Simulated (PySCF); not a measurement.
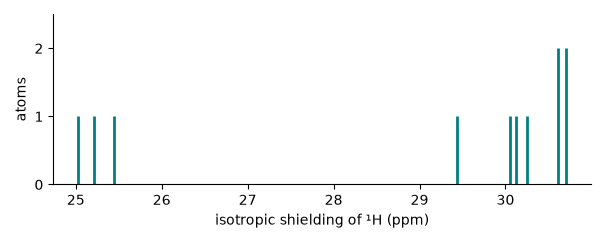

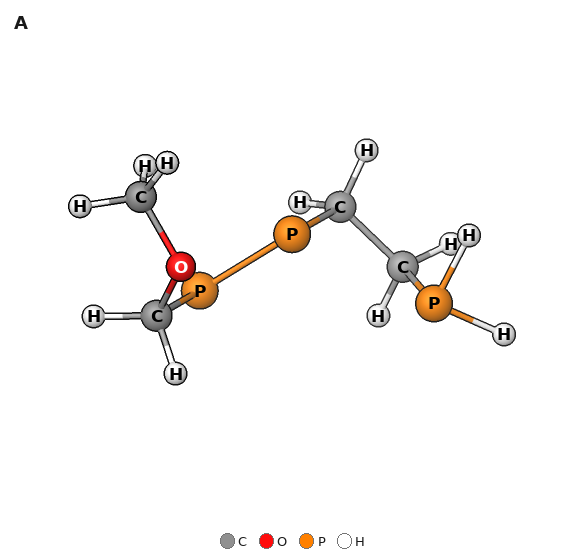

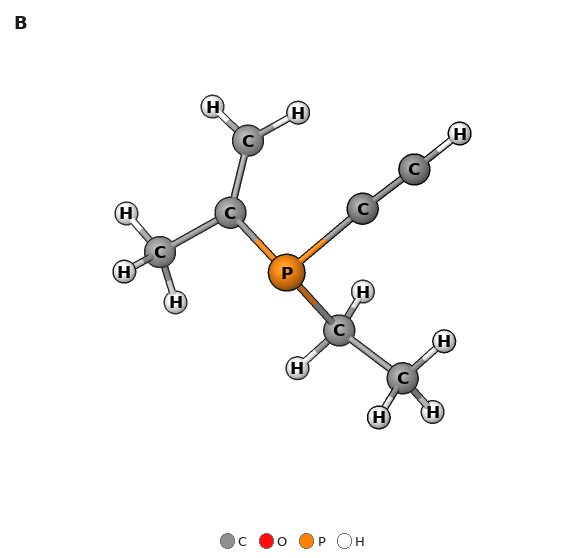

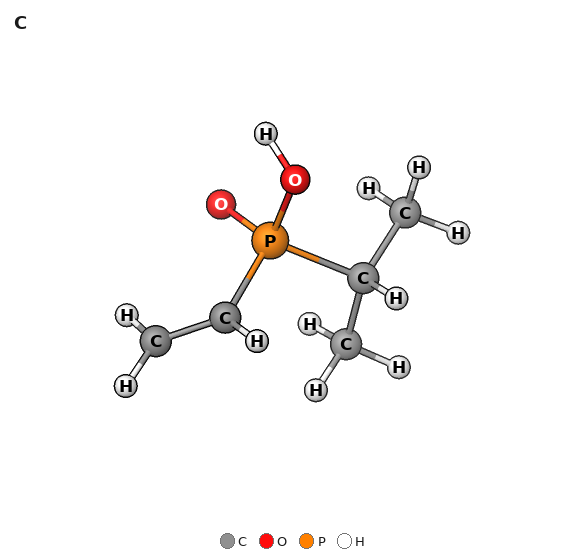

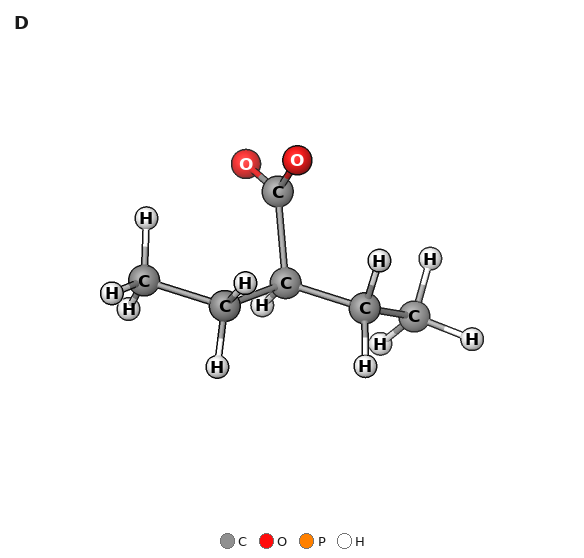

The sticks are computed shieldings of one of the molecules, for one fixed geometry (GFN2-xTB) with near-equal lines merged to their mean. Low shielding means a high chemical shift. Method: GIAO PBE0/pcSseg-1 NMR shielding, non-relativistic, gas phase (PySCF 2.14.0).

Question: Which molecule gives this pattern?

Answer: C, `C=C[P@@](=O)(O)C(C)C`. Its 11 H atoms give lines at 25.02, 25.21, 25.44, 29.44, 30.05, 30.12, 30.25, 30.61 (2 atoms), 30.71 (2 atoms) ppm.

The geometry is semi-empirical. Around P such bond lengths and angles can be off by a tenth of an ångström or more and by several degrees, and values that hang on the shape move with them.

Run times: 4 timed runs behind this (PBE0/pcSseg-1 NMR shielding; inputs of 19 atoms) took 92 s to 2.1 min of wall time each, on one thread (processor not recorded).
